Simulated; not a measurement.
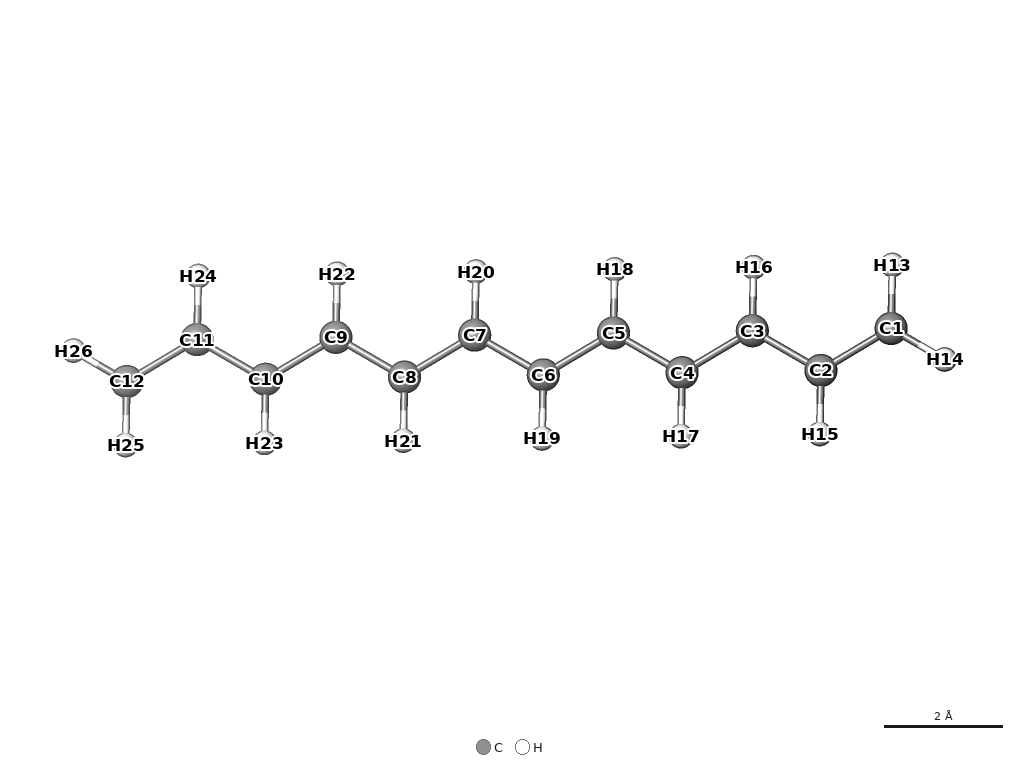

Charge 0, singlet. Geometry: a fixed input geometry, not necessarily a minimum. Basis: def2-SVP. Computed at fixed atoms with the program. R, U and RO name restricted, unrestricted and restricted open-shell orbitals; core potentials come with def2 and Stuttgart sets past Kr, some runs use density fitting (about 1 meV), and each entry rests on the lowest determinant that the runs found.

```xyz
26
charge 0, multiplicity 1
C     0.0000    0.0000    0.0000
C     1.2124    0.7000    0.0000
C     2.4249    0.0000    0.0000
C     3.6373    0.7000    0.0000
C     4.8497    0.0000    0.0000
C     6.0622    0.7000    0.0000
C     7.2746    0.0000    0.0000
C     8.4870    0.7000    0.0000
C     9.6995    0.0000    0.0000
C    10.9119    0.7000    0.0000
C    12.1244    0.0000    0.0000
C    13.3368    0.7000    0.0000
H     0.0000   -1.0900    0.0000
H    -0.9440    0.5450    0.0000
H     1.2124    1.7900    0.0000
H     2.4249   -1.0900    0.0000
H     3.6373    1.7900    0.0000
H     4.8497   -1.0900    0.0000
H     6.0622    1.7900    0.0000
H     7.2746   -1.0900    0.0000
H     8.4870    1.7900    0.0000
H     9.6995   -1.0900    0.0000
H    10.9119    1.7900    0.0000
H    12.1244   -1.0900    0.0000
H    13.3368    1.7900    0.0000
H    14.2808    0.1550    0.0000
```

Give total energies (hartree) and ⟨S²⟩ of the determinant for R-PBE0; R-ωB97X; RHF; U-PBE0.

| method | energy (Eh) | ⟨S²⟩ |
| --- | --- | --- |
| RHF | -462.0964 | 0.00 |
| R-PBE0 | -464.6875 | 0.00 |
| U-PBE0 | -464.6889 | 0.43 |
| R-ωB97X | -465.1030 | 0.00 |
